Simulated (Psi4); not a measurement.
# CH4AlCl: single-point calculation

The run: single-point calculation of CH4AlCl, multiplicity 3, SMILES [CH3][AlH][Cl]. Method and program: BLYP/aug-cc-pVDZ, UKS (Psi4 1.11).

The geometry is that of the parent species in another charge or spin state. The geometry comes from this level: PBE0-D4/def2-TZVP.

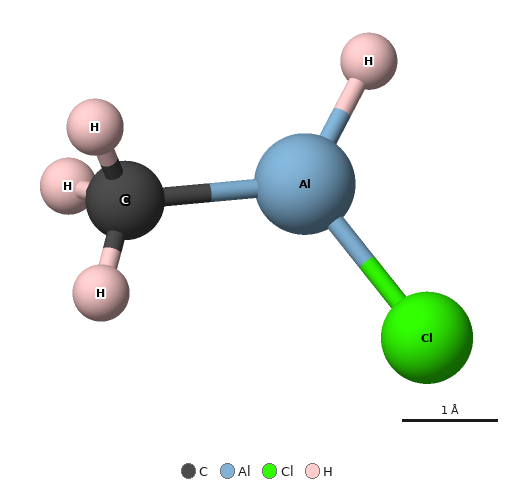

Fig. 1: The structure as given in the input (ball-and-stick view, seen at a tilt). Sticks mark near contacts.

Summary:

```json
{"quantity": "outcome", "value": "converged"}
{"quantity": "total energy", "value": "−743.001198 hartree"}
{"quantity": "basis functions", "value": "113"}
{"quantity": "⟨S²⟩", "value": "2.003"}
{"quantity": "dipole moment", "value": "2.31 D"}
{"quantity": "hardware", "value": "1 thread of Intel Xeon (Granite Rapids), 64 GiB of memory available, shared host"}
{"quantity": "wall time", "value": "36 s"}
{"quantity": "peak memory", "value": "0.72 GiB"}
```

Input (run.py):
```python
import psi4

psi4.set_memory(1600000000)
psi4.set_num_threads(1)
psi4.set_output_file('psi4.out', False)

with open('ch4alcl.xyz') as f:
    atoms = ''.join(f.readlines()[2:])
mol = psi4.geometry('0 3\n' + atoms + 'symmetry c1')

options = {'basis': 'aug-cc-pVDZ', 'reference': 'uks', 'puream': True, 'e_convergence': 1e-09, 'd_convergence': 1e-08, 'scf_type': 'pk', 'dft_radial_points': 99, 'dft_spherical_points': 590, 'maxiter': 200}
psi4.set_options(options)

e = psi4.energy('blyp')
print(f'total energy {e:.8f} hartree = {e * 27.211386:.5f} eV')
for k, v in sorted(psi4.core.scalar_variables().items()):
    print(f'{k:45s} {v:18.10f}')
```

File ch4alcl.xyz:
```
7
CH4AlCl
C     -0.712200     0.523000    -0.285500
Al     0.857100    -0.506700     0.197600
Cl     0.695700    -2.008100     1.663900
H     -0.538800     1.590300    -0.112400
H     -1.598400     0.225700     0.277700
H     -0.932100     0.413800    -1.352500
H      2.289900    -0.306000    -0.434600
```

Launch command:
```bash
python run.py
```

Log:
```
Psi4 1.11 release

   => Loading Basis Set <=

    Name: AUG-CC-PVDZ
    Role: ORBITAL
    Keyword: BASIS

         ---------------------------------------------------------
                                   SCF
                              UKS Reference
                        1 Threads,   1525 MiB Core
         ---------------------------------------------------------

  ==> Geometry <==

    Molecular point group: c1
    Full point group: C1

    Geometry (in Angstrom), charge = 0, multiplicity = 3:

       Center              X                  Y                   Z               Mass
    ------------   -----------------  -----------------  -----------------  -----------------
         C           -1.201055883981     1.493454007160    -1.035108457430    12.000000000000
         AL           0.368244116019     0.463754007160    -0.552008457430    26.981538530000
         CL           0.206844116019    -1.037645992840     0.914291542570    34.968852682000
         H           -1.027655883981     2.560754007160    -0.862008457430     1.007825032230
         H           -2.087255883981     1.196154007160    -0.471908457430     1.007825032230
         H           -1.420955883981     1.384254007160    -2.102108457430     1.007825032230
         H            1.801044116019     0.664454007160    -1.184208457430     1.007825032230

  Running in c1 symmetry.

  Rotational constants: A =      0.67870  B =      0.11411  C =      0.09947 [cm^-1]
  Rotational constants: A =  20347.01131  B =   3420.88753  C =   2982.10546 [MHz]
  Nuclear repulsion =  125.578319224039163

  Charge       = 0
  Multiplicity = 3
  Electrons    = 40
  Nalpha       = 21
  Nbeta        = 19

  ==> Algorithm <==

  SCF Algorithm Type is PK.
  DIIS enabled.
  MOM disabled.
  Fractional occupation disabled.
  Guess Type is SAD.
  Energy threshold   = 1.00e-09
  Density threshold  = 1.00e-08
  Integral threshold = 1.00e-12

  ==> Primary Basis <==

  Basis Set: AUG-CC-PVDZ
    Blend: AUG-CC-PVDZ
    Number of shells: 51
    Number of basis functions: 113
    Number of Cartesian functions: 119
    Spherical Harmonics?: true
    Max angular momentum: 2

  ==> DFT Potential <==

   => LibXC <=

    Version 7.1.2

   => Composite Functional: BLYP <=

    BLYP GGA Exchange-Correlation Functional

    Deriv               =              1
    GGA                 =           TRUE
    Meta                =          FALSE

    Exchange Hybrid     =          FALSE
    MP2 Hybrid          =          FALSE

   => Exchange Functionals <=

    1.0000     XC_GGA_X_B88

   => Correlation Functionals <=

    1.0000     XC_GGA_C_LYP

   => LibXC Density Thresholds  <==

    XC_GGA_C_LYP:  1.00E-14
    XC_GGA_X_B88:  1.00E-15

   => Molecular Quadrature <=

    Radial Scheme          =       TREUTLER
    Pruning Scheme         =           NONE
    Nuclear Scheme         =       TREUTLER

    Blocking Scheme        =         OCTREE
    BS radius alpha        =              1
    Pruning alpha          =              1
    Radial Points          =             99
    Spherical Points       =            590
    Total Points           =         393663
    Total Blocks           =           2871
    Max Points             =            256
    Max Functions          =            113
    Weights Tolerance      =       1.00E-15

  ==> Integral Setup <==

  Using in-core PK algorithm.
   Calculation information:
      Number of atoms:                   7
      Number of AO shells:              51
      Number of primitives:            159
      Number of atomic orbitals:       119
      Number of basis functions:       113

      Integral cutoff                 1.00e-12
      Number of threads:                 1

  Performing in-core PK
  Using 41492922 doubles for integral storage.
  We computed 873069 shell quartets total.
  Whereas there are 879801 unique shell quartets.

  ==> DiskJK: Disk-Based J/K Matrices <==

    J tasked:                  Yes
    K tasked:                   No
    wK tasked:                  No
    Memory [MiB]:             1029
    Schwarz Cutoff:          1E-12

  Cached 9.1% of DFT collocation blocks in 0.103 [GiB].

  Minimum eigenvalue in the overlap matrix is 5.5075542358E-04.
  Reciprocal condition number of the overlap matrix is 5.7183809107E-05.
    Using symmetric orthogonalization.

  ==> Pre-Iterations <==

  SCF Guess: Superposition of Atomic Densities via on-the-fly atomic UHF (no occupation information).

   -------------------------
    Irrep   Nso     Nmo
   -------------------------
     A        113     113
   -------------------------
    Total     113     113
   -------------------------

  ==> Iterations <==

                        Total Energy        Delta E     RMS |[F,P]|

   @UKS iter SAD:  -742.61285203800321   -7.42613e+02   0.00000e+00
   @UKS iter   1:  -742.32683461864758    2.86017e-01   9.04646e-03 DIIS/ADIIS
   @UKS iter   2:  -740.12416931685493    2.20267e+00   1.50959e-02 DIIS/ADIIS
   @UKS iter   3:  -742.93372443462454   -2.80956e+00   1.97862e-03 DIIS/ADIIS
   @UKS iter   4:  -742.86597669228956    6.77477e-02   2.99332e-03 DIIS/ADIIS
   @UKS iter   5:  -742.99898073551003   -1.33004e-01   4.20992e-04 DIIS/ADIIS
   @UKS iter   6:  -742.99128189359089    7.69884e-03   8.68165e-04 DIIS/ADIIS
   @UKS iter   7:  -743.00070320019563   -9.42131e-03   2.12071e-04 DIIS/ADIIS
   @UKS iter   8:  -743.00118769878998   -4.84499e-04   2.84991e-05 DIIS
   @UKS iter   9:  -743.00119396847060   -6.26968e-06   1.81455e-05 DIIS
   @UKS iter  10:  -743.00119799502784   -4.02656e-06   4.20938e-06 DIIS
   @UKS iter  11:  -743.00119822226588   -2.27238e-07   1.59954e-06 DIIS
   @UKS iter  12:  -743.00119824867443   -2.64085e-08   7.29041e-07 DIIS
   @UKS iter  13:  -743.00119825495187   -6.27745e-09   3.65229e-07 DIIS
   @UKS iter  14:  -743.00119825716524   -2.21337e-09   5.75655e-08 DIIS
   @UKS iter  15:  -743.00119825718468   -1.94404e-11   3.69628e-08 DIIS
   @UKS iter  16:  -743.00119825720276   -1.80762e-11   8.69490e-09 DIIS
  Energy and wave function converged.

  ==> Post-Iterations <==

   Electrons on quadrature grid:
      Nalpha   =   20.9999681175 ; deviation = -3.188e-05
      Nbeta    =   18.9999994749 ; deviation = -5.251e-07
      Ntotal   =   39.9999675924 ; deviation = -3.241e-05

   @Spin Contamination Metric:   2.887506794E-03
   @S^2 Expected:                2.000000000E+00
   @S^2 Observed:                2.002887507E+00
   @S   Expected:                1.000000000E+00
   @S   Observed:                1.000000000E+00

    Orbital Energies [Eh]
    ---------------------

    Alpha Occupied:

       1A   -100.758725     2A    -55.478993     3A     -9.961616
       4A     -9.189314     5A     -7.017969     6A     -7.015995
       7A     -7.011408     8A     -3.954558     9A     -2.565487
      10A     -2.565288    11A     -2.564669    12A     -0.753906
      13A     -0.661563    14A     -0.406531    15A     -0.396022
      16A     -0.388963    17A     -0.334880    18A     -0.327274
      19A     -0.301071    20A     -0.298727    21A     -0.086244

    Alpha Virtual:

      22A     -0.053335    23A     -0.018141    24A     -0.000717
      25A      0.004233    26A      0.004816    27A      0.024551
      28A      0.031623    29A      0.034169    30A      0.037745
      31A      0.047456    32A      0.057140    33A      0.063375
      34A      0.068398    35A      0.084599    36A      0.088892
      37A      0.096474    38A      0.104763    39A      0.105047
      40A      0.113475    41A      0.121213    42A      0.128077
      43A      0.152646    44A      0.162302    45A      0.171739
      46A      0.190175    47A      0.213080    48A      0.222910
      49A      0.243623    50A      0.257065    51A      0.260036
      52A      0.272802    53A      0.278008    54A      0.288982
      55A      0.299315    56A      0.309980    57A      0.312002
      58A      0.313409    59A      0.353356    60A      0.361777
      61A      0.368197    62A      0.389449    63A      0.398714
      64A      0.419949    65A      0.422763    66A      0.444211
      67A      0.467531    68A      0.475902    69A      0.488499
      70A      0.508515    71A      0.542839    72A      0.574449
      73A      0.576170    74A      0.577655    75A      0.618978
      76A      0.645425    77A      0.668812    78A      0.685295
      79A      0.699173    80A      0.719877    81A      0.770900
      82A      0.801380    83A      0.810406    84A      0.811537
      85A      0.902244    86A      0.926044    87A      1.053837
      88A      1.093404    89A      1.104794    90A      1.112879
      91A      1.151474    92A      1.157762    93A      1.178186
      94A      1.182407    95A      1.298948    96A      1.419954
      97A      1.484605    98A      1.545980    99A      1.566490
     100A      1.624035   101A      1.650246   102A      1.693711
     103A      1.721352   104A      1.753448   105A      1.805820
     106A      1.833669   107A      1.875705   108A      2.032249
     109A      2.138469   110A      2.191055   111A      2.389764
     112A      2.476469   113A      2.487979

    Beta Occupied:

       1A   -100.756843     2A    -55.476897     3A     -9.957140
       4A     -9.187515     5A     -7.014998     6A     -7.013451
       7A     -7.009494     8A     -3.952120     9A     -2.564273
      10A     -2.562728    11A     -2.559250    12A     -0.743412
      13A     -0.648462    14A     -0.391082    15A     -0.383780
      16A     -0.381956    17A     -0.311188    18A     -0.305175
      19A     -0.293139

    Beta Virtual:

      20A     -0.266082    21A     -0.043539    22A     -0.034992
      23A     -0.013321    24A      0.002993    25A      0.011352
      26A      0.014347    27A      0.031012    28A      0.033200
      29A      0.038899    30A      0.039547    31A      0.057031
      32A      0.061310    33A      0.069331    34A      0.075463
      35A      0.089145    36A      0.091837    37A      0.096296
      38A      0.107102    39A      0.110170    40A      0.114895
      41A      0.126422    42A      0.131912    43A      0.161568
      44A      0.169493    45A      0.177706    46A      0.197044
      47A      0.221535    48A      0.245768    49A      0.247945
      50A      0.264138    51A      0.274700    52A      0.285994
      53A      0.289329    54A      0.296408    55A      0.303455
      56A      0.319159    57A      0.319618    58A      0.324813
      59A      0.360960    60A      0.370215    61A      0.374110
      62A      0.399361    63A      0.406974    64A      0.425791
      65A      0.428993    66A      0.452312    67A      0.483300
      68A      0.486770    69A      0.498914    70A      0.524854
      71A      0.556746    72A      0.576409    73A      0.580726
      74A      0.588882    75A      0.632684    76A      0.654951
      77A      0.680782    78A      0.694017    79A      0.705110
      80A      0.732994    81A      0.781918    82A      0.809720
      83A      0.818297    84A      0.818966    85A      0.910577
      86A      0.952628    87A      1.067838    88A      1.101262
      89A      1.117271    90A      1.127285    91A      1.160836
      92A      1.162726    93A      1.183858    94A      1.193688
      95A      1.308971    96A      1.433130    97A      1.495473
      98A      1.550496    99A      1.616307   100A      1.640209
     101A      1.687815   102A      1.701826   103A      1.736275
     104A      1.766992   105A      1.828799   106A      1.842255
     107A      1.896221   108A      2.043411   109A      2.146214
     110A      2.200613   111A      2.396955   112A      2.485293
     113A      2.494670

    Final Occupation by Irrep:
              A
    DOCC [    19 ]
    SOCC [     2 ]
    NA   [    21 ]
    NB   [    19 ]

  @UKS Final Energy:  -743.00119825720276

   => Energetics <=

    Nuclear Repulsion Energy =            125.5783192240391628
    One-Electron Energy =               -1275.2863282276823611
    Two-Electron Energy =                 460.4264404094886913
    DFT Exchange-Correlation Energy =     -53.7196296630483232
    Empirical Dispersion Energy =           0.0000000000000000
    VV10 Nonlocal Energy =                  0.0000000000000000
    Total Energy =                       -743.0011982572027591

  UHF NO Occupations:
  HONO-2 :   19  A 1.9992673
  HONO-1 :   20  A 1.0000000
  HONO-0 :   21  A 1.0000000
  LUNO+0 :   22  A 0.0007327
  LUNO+1 :   23  A 0.0002790
  LUNO+2 :   24  A 0.0001884
  LUNO+3 :   25  A 0.0000901

Computation Completed

Properties will be evaluated at   0.000000,   0.000000,   0.000000 [a0]

Properties computed using the SCF density matrix

 Multipole Moments:

 ------------------------------------------------------------------------------------
     Multipole            Electronic (a.u.)      Nuclear  (a.u.)        Total (a.u.)
 ------------------------------------------------------------------------------------

 L = 1.  Multiply by 2.5417464519 to convert [e a0] to [Debye]
 Dipole X            :          2.4768573           -3.0946823           -0.6178250
 Dipole Y            :         -5.3922834            5.9623888            0.5701055
 Dipole Z            :          4.3130793           -4.6563575           -0.3432782
 Magnitude           :                                                    0.9080572

 ------------------------------------------------------------------------------------

	total time  =         35 seconds =       0.58 minutes
```

Standard output:
```
total energy -743.00119826 hartree = -20218.09240 eV
CURRENT ENERGY                                   -743.0011982572
CURRENT REFERENCE ENERGY                         -743.0011982572
DD SOLVATION ENERGY                                 0.0000000000
DFT FUNCTIONAL TOTAL ENERGY                      -743.0011982572
DFT TOTAL ENERGY                                 -743.0011982572
DFT VV10 ENERGY                                     0.0000000000
DFT XC ENERGY                                     -53.7196296630
GRID ELECTRONS ALPHA                               20.9999681175
GRID ELECTRONS BETA                                18.9999994749
GRID ELECTRONS TOTAL                               39.9999675924
NUCLEAR REPULSION ENERGY                          125.5783192240
ONE-ELECTRON ENERGY                             -1275.2863282277
PCM POLARIZATION ENERGY                             0.0000000000
PE ENERGY                                           0.0000000000
SCF ITERATION ENERGY                             -743.0011982572
SCF ITERATIONS                                     16.0000000000
SCF TOTAL ENERGY                                 -743.0011982572
TWO-ELECTRON ENERGY                               460.4264404095
XC GRID RADIAL POINTS                              99.0000000000
XC GRID SPHERICAL POINTS                          590.0000000000
XC GRID TOTAL POINTS                           393663.0000000000
```
